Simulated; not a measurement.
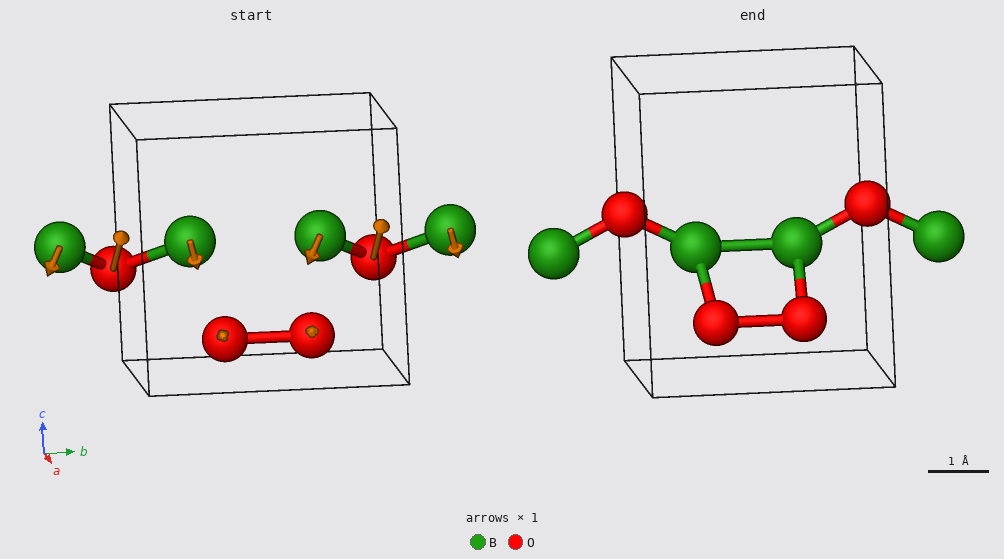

The structure of solid B$_{2}$O$_{3}$ (built on the random type) (coarse preliminary run) before (left) and after (right) a relaxation, at one scale. The orange arrows give the displacements (the part carried along by the change of the cell is left out), at their true length.

The picture is a ball-and-stick view of the cell of the calculation, seen slightly off an axis.

Case: random cell with space group Pm (No. 6).

Method: DFT PBE, scalar-relativistic, plane waves, PAW. Set-up: plane-wave cutoff 420 eV; k-point mesh 8 × 4 × 4; occupations gaussian; smearing width 0.1 eV; no spin polarisation; cell and atoms relaxed; force threshold 0.04 eV/Å; at most 70 steps.

Question: Summarise the run.

Answer: The energy falls by 2466 meV per atom in 18 accepted moves (24 points after the start). The largest force component goes from 9.2 to 0.0058 eV/Å. The pressure goes from 15.02 to 0.08 GPa. The line search rejected the trial step at point 14 of the run. At 5 points the geometry stayed and the basis and grid were re-selected for the new cell (energy shift of 8.8 meV per atom at most each time). The largest move relative to the cell is that of an O atom, 1.28 Å roughly along [2 0 1]. Largest moves by element: O 1.28 Å, B 0.63 Å. Cell: a 2.522 → 2.654 Å (+5.3 %), b 4.480 → 4.179 Å (−6.7 %), c 4.348 → 5.144 Å (+18.3 %), β 106.1° → 104.0°. Volume +17.3 %. Some distances before and after: B–O 1.946 → 2.978 Å, O–O 1.667 → 2.502 Å, B–B 2.240 → 1.732 Å, B–O 1.712 → 1.374 Å. Bond angles that change, for instance: B–O–B 81.7° → 125.8°. The space group stays Pm (No. 6).

The PBE cell relaxation behind this (5 atoms in its input) took 2.6 min of wall time on one thread (processor not recorded). The program was a development build.
